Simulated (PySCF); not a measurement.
# C₂H₈FGeN: core binding energies at several levels of theory

Aim: compute the core binding energies of C₂H₈FGeN (`[NH2][GeH2][CH2]CF`) at several levels, and see how far they spread and what each costs.

The runs use PySCF 2.14.0, with density-fitted response routines of our own; the level of theory stands in each step. All values are computed, except where a source is named. Atoms are numbered from 0 throughout.

### 1 The starting structure

13 atoms, charge 0, multiplicity 1; geometry from: GFN2-xTB. The atoms were then displaced at random by about 0.01 Å, so the start is not that level's minimum.

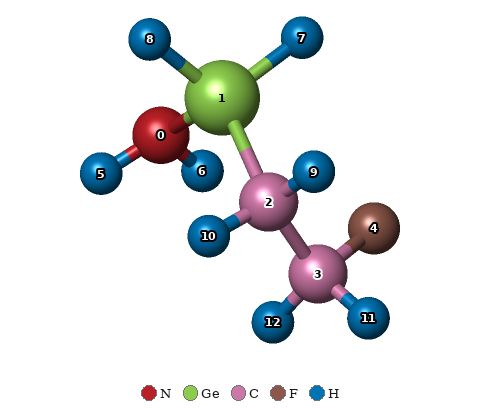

The starting geometry (nitrogen red, germanium green, carbon pink, fluorine brown, hydrogen blue), atoms numbered.

### 2 Geometry optimisation at PBE0-D3(BJ)/def2-SVP

What the job is given:

```
{"job": {"xc": "PBE0", "basis": "def2-SVP", "d3": "d3bj", "grid": 1, "shake": 0.01, "kind": "geom"}, "charge": 0, "multiplicity": 1}
N      1.959430     0.646900    -0.511790
Ge     0.913130    -0.823070    -0.424010
C     -0.777900    -0.647380     0.659840
C     -1.452670     0.618580     0.257920
F     -1.391160     0.758700    -1.121710
H      2.334350     1.023170     0.342710
H      1.547170     1.448210    -1.020630
H      0.614440    -1.173570    -1.840740
H      1.798700    -1.860760     0.217890
H     -1.389190    -1.516750     0.495510
H     -0.552290    -0.614720     1.744630
H     -2.548590     0.604940     0.506070
H     -1.049600     1.518870     0.683990
```

Launch:

```
OMP_NUM_THREADS=1 python probes_run.py task.json out
```

The driver reads the jobs from task.json and runs them one after another.

Standard output:

```text
step   0  E = -2311.67076318  max force = 0.037927
step   1  E = -2311.67616039  max force = 0.005686
step   2  E = -2311.67662438  max force = 0.002748
step   3  E = -2311.67681039  max force = 0.000959
step   4  E = -2311.67689514  max force = 0.001449
step   5  E = -2311.67697808  max force = 0.001117
step   6  E = -2311.67705489  max force = 0.001429
step   7  E = -2311.67712373  max force = 0.001342
step   8  E = -2311.67717780  max force = 0.001021
step   9  E = -2311.67720952  max force = 0.000620
step  10  E = -2311.67722206  max force = 0.000238
optimisation converged
```

It took 72 s on 1 thread of Arm Neoverse V1, shared host; peak memory 0.55 GiB.

The steps of the relaxation:

```
step  energy from step 0 (eV)  largest force component (eV/Å)
   0                   0.0000                          1.9503
   1                  -0.1469                          0.2924
   2                  -0.1595                          0.1413
   3                  -0.1646                          0.0493
   4                  -0.1669                          0.0745
   5                  -0.1691                          0.0574
   6                  -0.1712                          0.0735
   7                  -0.1731                          0.0690
   8                  -0.1746                          0.0525
   9                  -0.1754                          0.0319
  10                  -0.1758                          0.0122
```

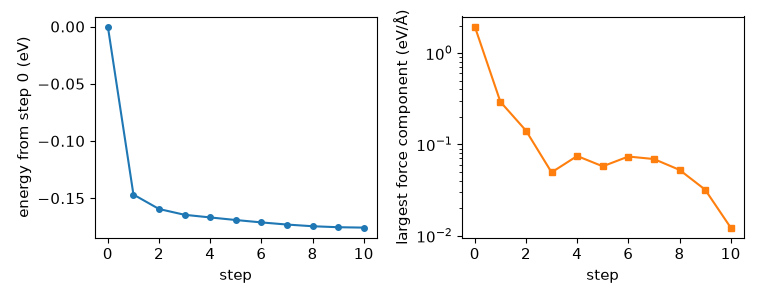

Energy and largest force along the relaxation.

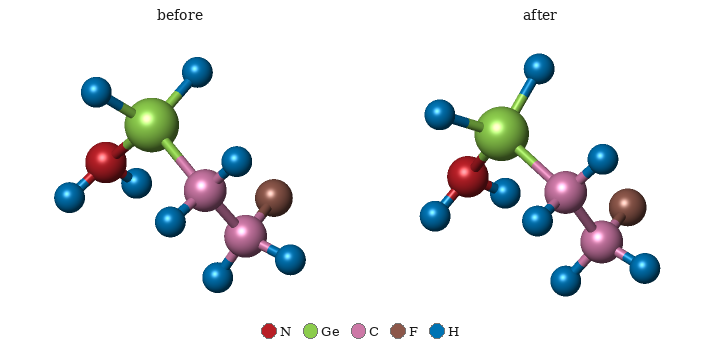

The geometry before (left) and after (right).

Close pairs (by a distance rule), those that changed most:

```
  bond  before (Å)  after (Å)  change (Å)
Ge1–H7       1.490      1.537      +0.047
Ge1–C2       2.016      1.981      -0.035
Ge1–H8       1.508      1.541      +0.033
N0–Ge1       1.806      1.838      +0.032
C3–H12       1.074      1.104      +0.029
 C2–H9       1.075      1.102      +0.026
C3–H11       1.124      1.104      -0.020
 C2–C3       1.490      1.509      +0.019
```

The end geometry stands in the next job.

```
                         at the end point                value
  point group (found at 0.08 Å tolerance)                   C1
rotational constants (GHz, main isotopes)  5.006, 2.103, 1.745
                        dipole moment (D)                 2.59
```

### 3 Core holes by ΔSCF: SCAN, X2C

What the job is given:

```
{"job": {"kind": "xps"}, "charge": 0, "multiplicity": 1}
N      1.836808     0.761276    -0.489060
Ge     0.996756    -0.861641    -0.292665
C     -0.797367    -0.694845     0.530468
C     -1.408356     0.643169     0.193341
F     -1.304230     0.881606    -1.165975
H      2.127707     1.208890     0.375307
H      1.293940     1.425436    -1.036066
H      0.865818    -1.480829    -1.693345
H      1.897957    -1.734656     0.601908
H     -1.431157    -1.517962     0.163089
H     -0.720642    -0.802933     1.624203
H     -2.477367     0.700073     0.461890
H     -0.876958     1.457947     0.714762
```

Level: delta-SCF UKS SCAN, pcX-2 on the ionised atom, pcseg-1 elsewhere, spin-free X2C.

Standard output:

```text
ground state, core basis on atom 0 (N), 154 functions
  cycle   1  E = -2329.52764313  |g| = 6.57e-01
  cycle   2  E = -2329.37605888  |g| = 1.08e+00
  cycle   3  E = -2329.61286922  |g| = 1.34e-01
  cycle   4  E = -2329.61668798  |g| = 4.99e-02
  cycle   5  E = -2329.61731958  |g| = 1.03e-02
  cycle   6  E = -2329.61733705  |g| = 3.74e-03
  cycle   7  E = -2329.61734032  |g| = 2.19e-03
  cycle   8  E = -2329.61734222  |g| = 4.68e-04
  E(ground) = -2329.75142591 Eh
hole in N 1s of atom 0
  cycle   1  E = -2314.05332099  |g| = 1.86e+00
  cycle   2  E = -2313.46665847  |g| = 2.04e+00
  cycle   3  E = -2314.71550661  |g| = 3.61e-01
  cycle   4  E = -2314.75151136  |g| = 1.27e-01
  cycle   5  E = -2314.75921153  |g| = 4.54e-02
  cycle   6  E = -2314.76029879  |g| = 8.54e-03
  cycle   7  E = -2314.76032962  |g| = 4.78e-03
  cycle   8  E = -2314.76033918  |g| = 2.02e-03
  cycle   9  E = -2314.76034055  |g| = 6.57e-04
  cycle  10  E = -2314.76034143  |g| = 2.02e-04
  E(ion) = -2314.89381600 Eh   <S^2> = 0.7657   hole on atom = 1.000   binding energy = 404.296 eV
ground state, core basis on atom 2 (C), 154 functions
  cycle   1  E = -2329.60321773  |g| = 5.80e-02
  cycle   2  E = -2329.60319685  |g| = 2.10e-02
  cycle   3  E = -2329.60314579  |g| = 2.53e-02
  cycle   4  E = -2329.60329986  |g| = 3.76e-03
  cycle   5  E = -2329.60329884  |g| = 7.46e-04
  cycle   6  E = -2329.60330320  |g| = 1.77e-04
  E(ground) = -2329.73903861 Eh
hole in C 1s of atom 2
  cycle   1  E = -2318.35387704  |g| = 1.51e+00
  cycle   2  E = -2317.35406078  |g| = 2.01e+00
  cycle   3  E = -2318.82458593  |g| = 4.92e-01
  cycle   4  E = -2318.86739669  |g| = 3.78e-01
  cycle   5  E = -2318.93159624  |g| = 6.58e-02
  cycle   6  E = -2318.93324423  |g| = 2.71e-02
  cycle   7  E = -2318.93349694  |g| = 1.03e-02
  cycle   8  E = -2318.93353593  |g| = 3.15e-03
  cycle   9  E = -2318.93354113  |g| = 1.10e-03
  cycle  10  E = -2318.93354180  |g| = 5.26e-04
  cycle  11  E = -2318.93354343  |g| = 1.60e-04
  E(ion) = -2319.06867543 Eh   <S^2> = 0.7697   hole on atom = 1.000   binding energy = 290.355 eV
ground state, core basis on atom 3 (C), 154 functions
  cycle   1  E = -2329.60564877  |g| = 5.77e-02
  cycle   2  E = -2329.60560313  |g| = 2.23e-02
  cycle   3  E = -2329.60555485  |g| = 2.70e-02
  cycle   4  E = -2329.60571241  |g| = 3.60e-03
  cycle   5  E = -2329.60571309  |g| = 5.59e-04
  cycle   6  E = -2329.60571814  |g| = 8.65e-05
  E(ground) = -2329.74088157 Eh
hole in C 1s of atom 3
  cycle   1  E = -2318.28074706  |g| = 1.50e+00
  cycle   2  E = -2315.23258301  |g| = 2.57e+00
  cycle   3  E = -2318.36132798  |g| = 1.04e+00
  cycle   4  E = -2318.76379339  |g| = 4.17e-01
  cycle   5  E = -2318.82452992  |g| = 1.56e-01
  cycle   6  E = -2318.83017489  |g| = 7.89e-02
  cycle   7  E = -2318.83260214  |g| = 1.99e-02
  cycle   8  E = -2318.83279808  |g| = 6.99e-03
  cycle   9  E = -2318.83282422  |g| = 2.38e-03
  cycle  10  E = -2318.83282822  |g| = 1.31e-03
  cycle  11  E = -2318.83282971  |g| = 5.41e-04
  cycle  12  E = -2318.83283041  |g| = 1.46e-04
  E(ion) = -2318.96841238 Eh   <S^2> = 0.7718   hole on atom = 1.000   binding energy = 293.134 eV
ground state, core basis on atom 4 (F), 154 functions
  cycle   1  E = -2329.64675520  |g| = 1.17e-01
  cycle   2  E = -2329.64647009  |g| = 5.65e-02
  cycle   3  E = -2329.64639354  |g| = 6.21e-02
  cycle   4  E = -2329.64692828  |g| = 5.35e-03
  cycle   5  E = -2329.64693481  |g| = 4.11e-04
  E(ground) = -2329.78454220 Eh
hole in F 1s of atom 4
  cycle   1  E = -2303.30565854  |g| = 2.58e+00
  cycle   2  E = -2301.57422420  |g| = 2.59e+00
  cycle   3  E = -2303.36745121  |g| = 1.27e+00
  cycle   4  E = -2304.15621977  |g| = 3.42e-01
  cycle   5  E = -2304.17658561  |g| = 2.00e-01
  cycle   6  E = -2304.19474414  |g| = 6.25e-02
  cycle   7  E = -2304.19663281  |g| = 4.93e-03
  cycle   8  E = -2304.19664218  |g| = 1.56e-03
  cycle   9  E = -2304.19664395  |g| = 5.56e-04
  cycle  10  E = -2304.19664549  |g| = 1.57e-04
  E(ion) = -2304.34008381 Eh   <S^2> = 0.7570   hole on atom = 1.000   binding energy = 692.379 eV
```

It took 27 s on 1 thread of Arm Neoverse V1, shared host; peak memory 0.53 GiB.

Binding energies by hole, beside the orbital energy of the ground state; the difference holds orbital relaxation and, for a density functional, its self-interaction error:

```
     hole  stands for                 environment  ΔSCF (eV)  −ε (eV)   ⟨S²⟩
N1s on N0          N0  nitrogen bonded to Ge, 2 H     404.30    385.4  0.766
C1s on C2          C2        sp3 CH2 bonded to Ge     290.36    273.8  0.770
C1s on C3          C3         sp3 CH2 bonded to F     293.13    275.8  0.772
F1s on F4          F4   fluorine on an sp3 carbon     692.38    666.4  0.757
```

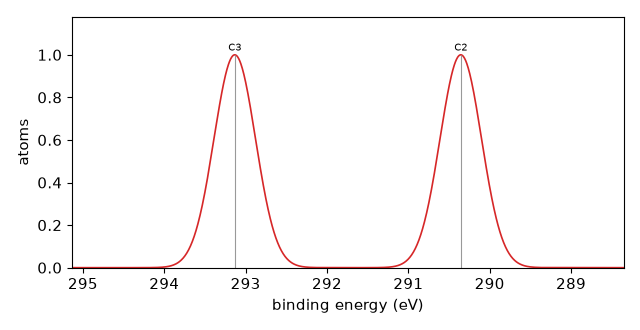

The C1s photoelectron lines, weighted by the number of atoms. Lines are broadened to a width of 0.60 eV (Gaussian).

### 4 X-ray photoelectron lines: B3LYP, X2C

Same as in step 3 but for these lines:

```diff
@@ -1,2 +1,2 @@
-{"job": {"kind": "xps"}, "charge": 0, "multiplicity": 1}
+{"job": {"kind": "xps", "xc": "B3LYP"}, "charge": 0, "multiplicity": 1}
 N      1.836808     0.761276    -0.489060
```

With the program's defaults for keys left out, this is: delta-SCF UKS B3LYP, pcX-2 on the ionised atom, pcseg-1 elsewhere, spin-free X2C.

Standard output:

```text
ground state, core basis on atom 0 (N), 154 functions
  cycle   1  E = -2329.71470166  |g| = 6.30e-01
  cycle   2  E = -2329.61075164  |g| = 9.60e-01
  cycle   3  E = -2329.79337435  |g| = 9.03e-02
  cycle   4  E = -2329.79493027  |g| = 4.15e-02
  cycle   5  E = -2329.79534739  |g| = 6.12e-03
  cycle   6  E = -2329.79535257  |g| = 1.92e-03
  cycle   7  E = -2329.79535400  |g| = 6.44e-04
  cycle   8  E = -2329.79535402  |g| = 1.50e-04
  E(ground) = -2329.79930014 Eh
hole in N 1s of atom 0
  cycle   1  E = -2314.24180300  |g| = 1.87e+00
  cycle   2  E = -2313.76533671  |g| = 1.99e+00
  cycle   3  E = -2314.91206171  |g| = 2.88e-01
  cycle   4  E = -2314.93696533  |g| = 8.13e-02
  cycle   5  E = -2314.93991450  |g| = 2.89e-02
  cycle   6  E = -2314.94034532  |g| = 4.66e-03
  cycle   7  E = -2314.94035193  |g| = 3.02e-03
  cycle   8  E = -2314.94035515  |g| = 6.84e-04
  cycle   9  E = -2314.94035516  |g| = 2.08e-04
  E(ion) = -2314.94431763 Eh   <S^2> = 0.7590   hole on atom = 1.000   binding energy = 404.225 eV
ground state, core basis on atom 2 (C), 154 functions
  cycle   1  E = -2329.78149768  |g| = 4.34e-02
  cycle   2  E = -2329.78145322  |g| = 2.24e-02
  cycle   3  E = -2329.78149162  |g| = 1.87e-02
  cycle   4  E = -2329.78157453  |g| = 2.65e-03
  cycle   5  E = -2329.78157619  |g| = 5.28e-04
  cycle   6  E = -2329.78157234  |g| = 8.57e-05
  E(ground) = -2329.78544815 Eh
hole in C 1s of atom 2
  cycle   1  E = -2318.53696919  |g| = 1.52e+00
  cycle   2  E = -2317.80177109  |g| = 1.89e+00
  cycle   3  E = -2319.05046414  |g| = 3.68e-01
  cycle   4  E = -2319.07703633  |g| = 2.70e-01
  cycle   5  E = -2319.10817202  |g| = 3.95e-02
  cycle   6  E = -2319.10881362  |g| = 1.36e-02
  cycle   7  E = -2319.10887860  |g| = 3.52e-03
  cycle   8  E = -2319.10888540  |g| = 1.33e-03
  cycle   9  E = -2319.10888602  |g| = 5.04e-04
  cycle  10  E = -2319.10888678  |g| = 1.70e-04
  E(ion) = -2319.11272171 Eh   <S^2> = 0.7608   hole on atom = 1.000   binding energy = 290.420 eV
ground state, core basis on atom 3 (C), 154 functions
  cycle   1  E = -2329.78358927  |g| = 4.60e-02
  cycle   2  E = -2329.78353294  |g| = 2.91e-02
  cycle   3  E = -2329.78364438  |g| = 1.67e-02
  cycle   4  E = -2329.78369353  |g| = 3.15e-03
  cycle   5  E = -2329.78369723  |g| = 2.84e-04
  E(ground) = -2329.78753189 Eh
hole in C 1s of atom 3
  cycle   1  E = -2318.46179102  |g| = 1.51e+00
  cycle   2  E = -2315.57720441  |g| = 2.54e+00
  cycle   3  E = -2318.59837779  |g| = 9.75e-01
  cycle   4  E = -2318.95374757  |g| = 3.61e-01
  cycle   5  E = -2319.00202857  |g| = 1.22e-01
  cycle   6  E = -2319.00662052  |g| = 5.16e-02
  cycle   7  E = -2319.00752495  |g| = 1.42e-02
  cycle   8  E = -2319.00762051  |g| = 3.35e-03
  cycle   9  E = -2319.00762753  |g| = 1.14e-03
  cycle  10  E = -2319.00762879  |g| = 5.73e-04
  cycle  11  E = -2319.00762863  |g| = 1.97e-04
  E(ion) = -2319.01138211 Eh   <S^2> = 0.7613   hole on atom = 1.000   binding energy = 293.234 eV
ground state, core basis on atom 4 (F), 154 functions
  cycle   1  E = -2329.83092025  |g| = 8.29e-02
  cycle   2  E = -2329.83070906  |g| = 5.01e-02
  cycle   3  E = -2329.83084502  |g| = 3.94e-02
  cycle   4  E = -2329.83106390  |g| = 1.05e-03
  cycle   5  E = -2329.83106291  |g| = 5.71e-04
  cycle   6  E = -2329.83106573  |g| = 6.71e-05
  E(ground) = -2329.83490234 Eh
hole in F 1s of atom 4
  cycle   1  E = -2303.49883821  |g| = 2.60e+00
  cycle   2  E = -2302.57247826  |g| = 2.49e+00
  cycle   3  E = -2304.01332745  |g| = 8.91e-01
  cycle   4  E = -2304.34567830  |g| = 3.64e-01
  cycle   5  E = -2304.38947510  |g| = 1.35e-01
  cycle   6  E = -2304.39729856  |g| = 3.96e-02
  cycle   7  E = -2304.39797891  |g| = 4.40e-03
  cycle   8  E = -2304.39798827  |g| = 2.36e-03
  cycle   9  E = -2304.39799009  |g| = 4.77e-04
  E(ion) = -2304.40165584 Eh   <S^2> = 0.7548   hole on atom = 1.000   binding energy = 692.074 eV
```

Run time: 35 s. Hardware: 1 thread of Arm Neoverse V1, shared host; peak memory 0.7 GiB.

The holes in one table. −ε is the ground-state orbital energy:

```
     hole  stands for                 environment  ΔSCF (eV)  −ε (eV)   ⟨S²⟩
N1s on N0          N0  nitrogen bonded to Ge, 2 H     404.22    389.1  0.759
C1s on C2          C2        sp3 CH2 bonded to Ge     290.42    277.1  0.761
C1s on C3          C3         sp3 CH2 bonded to F     293.23    279.2  0.761
F1s on F4          F4   fluorine on an sp3 carbon     692.07    671.8  0.755
```

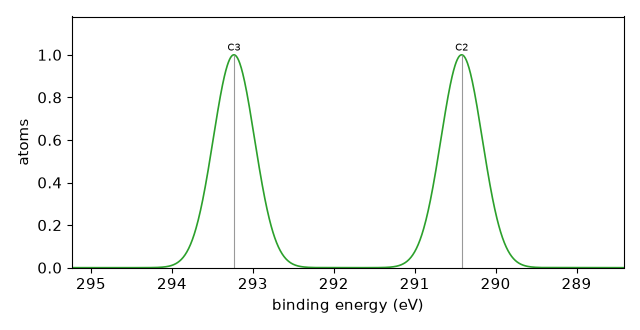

The C1s photoelectron lines, weighted by the number of atoms. Lines are broadened to a width of 0.60 eV (Gaussian).

### 5 Core holes by ΔSCF: PBE0, X2C

Same as in step 4 but for these lines:

```diff
@@ -1,2 +1,2 @@
-{"job": {"kind": "xps", "xc": "B3LYP"}, "charge": 0, "multiplicity": 1}
+{"job": {"kind": "xps", "xc": "PBE0"}, "charge": 0, "multiplicity": 1}
 N      1.836808     0.761276    -0.489060
```

With the program's defaults for keys left out, this is: delta-SCF UKS PBE0, pcX-2 on the ionised atom, pcseg-1 elsewhere, spin-free X2C.

Standard output:

```text
ground state, core basis on atom 0 (N), 154 functions
  cycle   1  E = -2329.15032885  |g| = 5.66e-01
  cycle   2  E = -2329.09196324  |g| = 7.94e-01
  cycle   3  E = -2329.21455724  |g| = 6.94e-02
  cycle   4  E = -2329.21541297  |g| = 3.30e-02
  cycle   5  E = -2329.21568235  |g| = 4.91e-03
  cycle   6  E = -2329.21568843  |g| = 1.34e-03
  cycle   7  E = -2329.21568877  |g| = 5.05e-04
  cycle   8  E = -2329.21568854  |g| = 1.12e-04
  E(ground) = -2329.21883691 Eh
hole in N 1s of atom 0
  cycle   1  E = -2313.67791044  |g| = 1.87e+00
  cycle   2  E = -2313.33819393  |g| = 1.87e+00
  cycle   3  E = -2314.35365533  |g| = 2.68e-01
  cycle   4  E = -2314.37602669  |g| = 6.78e-02
  cycle   5  E = -2314.37805882  |g| = 2.41e-02
  cycle   6  E = -2314.37835389  |g| = 4.17e-03
  cycle   7  E = -2314.37836136  |g| = 2.79e-03
  cycle   8  E = -2314.37836451  |g| = 7.44e-04
  cycle   9  E = -2314.37836506  |g| = 1.70e-04
  E(ion) = -2314.38150805 Eh   <S^2> = 0.7611   hole on atom = 1.000   binding energy = 403.744 eV
ground state, core basis on atom 2 (C), 154 functions
  cycle   1  E = -2329.20232926  |g| = 6.05e-02
  cycle   2  E = -2329.20225188  |g| = 2.94e-02
  cycle   3  E = -2329.20229480  |g| = 2.62e-02
  cycle   4  E = -2329.20245069  |g| = 1.91e-03
  cycle   5  E = -2329.20245227  |g| = 4.32e-04
  E(ground) = -2329.20553960 Eh
hole in C 1s of atom 2
  cycle   1  E = -2317.97712094  |g| = 1.52e+00
  cycle   2  E = -2317.41993415  |g| = 1.75e+00
  cycle   3  E = -2318.49911953  |g| = 3.38e-01
  cycle   4  E = -2318.52806783  |g| = 2.17e-01
  cycle   5  E = -2318.54788918  |g| = 3.27e-02
  cycle   6  E = -2318.54834749  |g| = 9.24e-03
  cycle   7  E = -2318.54838085  |g| = 3.18e-03
  cycle   8  E = -2318.54838616  |g| = 1.34e-03
  cycle   9  E = -2318.54838673  |g| = 5.22e-04
  cycle  10  E = -2318.54838787  |g| = 1.52e-04
  E(ion) = -2318.55144449 Eh   <S^2> = 0.7641   hole on atom = 1.000   binding energy = 289.913 eV
ground state, core basis on atom 3 (C), 154 functions
  cycle   1  E = -2329.20438785  |g| = 6.09e-02
  cycle   2  E = -2329.20436476  |g| = 2.53e-02
  cycle   3  E = -2329.20441709  |g| = 1.98e-02
  cycle   4  E = -2329.20449681  |g| = 2.34e-03
  cycle   5  E = -2329.20449572  |g| = 2.56e-04
  E(ground) = -2329.20753900 Eh
hole in C 1s of atom 3
  cycle   1  E = -2317.90468618  |g| = 1.51e+00
  cycle   2  E = -2315.20764148  |g| = 2.43e+00
  cycle   3  E = -2318.05558998  |g| = 9.52e-01
  cycle   4  E = -2318.39975467  |g| = 3.39e-01
  cycle   5  E = -2318.44326017  |g| = 1.22e-01
  cycle   6  E = -2318.44817707  |g| = 4.74e-02
  cycle   7  E = -2318.44895673  |g| = 1.33e-02
  cycle   8  E = -2318.44904412  |g| = 3.09e-03
  cycle   9  E = -2318.44905020  |g| = 1.22e-03
  cycle  10  E = -2318.44905142  |g| = 6.36e-04
  cycle  11  E = -2318.44905242  |g| = 2.05e-04
  E(ion) = -2318.45202162 Eh   <S^2> = 0.7651   hole on atom = 1.000   binding energy = 292.673 eV
ground state, core basis on atom 4 (F), 154 functions
  cycle   1  E = -2329.25151811  |g| = 1.10e-01
  cycle   2  E = -2329.25134757  |g| = 4.72e-02
  cycle   3  E = -2329.25135209  |g| = 4.74e-02
  cycle   4  E = -2329.25167777  |g| = 1.09e-03
  cycle   5  E = -2329.25167958  |g| = 4.64e-04
  E(ground) = -2329.25475152 Eh
hole in F 1s of atom 4
  cycle   1  E = -2302.93804518  |g| = 2.60e+00
  cycle   2  E = -2302.82118417  |g| = 2.12e+00
  cycle   3  E = -2303.76527311  |g| = 4.28e-01
  cycle   4  E = -2303.80991364  |g| = 2.58e-01
  cycle   5  E = -2303.83921144  |g| = 5.15e-02
  cycle   6  E = -2303.84021380  |g| = 2.14e-02
  cycle   7  E = -2303.84042959  |g| = 2.28e-03
  cycle   8  E = -2303.84043288  |g| = 1.34e-03
  cycle   9  E = -2303.84043359  |g| = 3.03e-04
  E(ion) = -2303.84335922 Eh   <S^2> = 0.7555   hole on atom = 1.000   binding energy = 691.479 eV
```

It took 34 s on 1 thread of Arm Neoverse V1, shared host; peak memory 0.64 GiB.

The holes in one table. −ε is the ground-state orbital energy:

```
     hole  stands for                 environment  ΔSCF (eV)  −ε (eV)   ⟨S²⟩
N1s on N0          N0  nitrogen bonded to Ge, 2 H     403.74    390.9  0.761
C1s on C2          C2        sp3 CH2 bonded to Ge     289.91    278.5  0.764
C1s on C3          C3         sp3 CH2 bonded to F     292.67    280.5  0.765
F1s on F4          F4   fluorine on an sp3 carbon     691.48    674.2  0.755
```

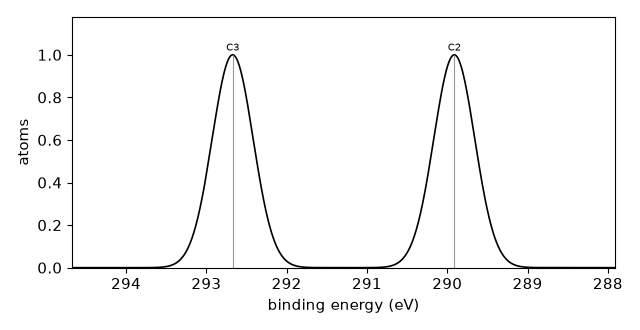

The C1s photoelectron lines, weighted by the number of atoms. Lines are broadened to a width of 0.60 eV (Gaussian).

[end of part 1 of 3]
